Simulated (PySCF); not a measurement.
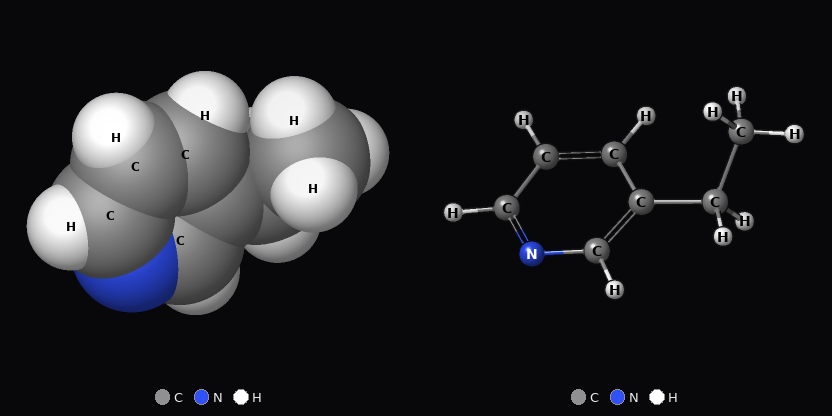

The same structure drawn twice, from different directions.

Geometry: an image of a reaction path computed with GFN2-xTB, not a minimum.

Count the atoms of each element.

C7H9N, 17 atoms: 7 carbon, 9 hydrogen and 1 nitrogen.

Describe its rings.

Independent rings (smallest set): 1 of 6 members, 1 of them aromatic.

Time and hardware: the PBE0/pcSseg-1 NMR shielding run behind this (17 atoms in its input) needed 18 s on one thread of Arm Neoverse V2, with a peak memory of 0.83 GiB. The host was shared with other jobs, which can slow a run.
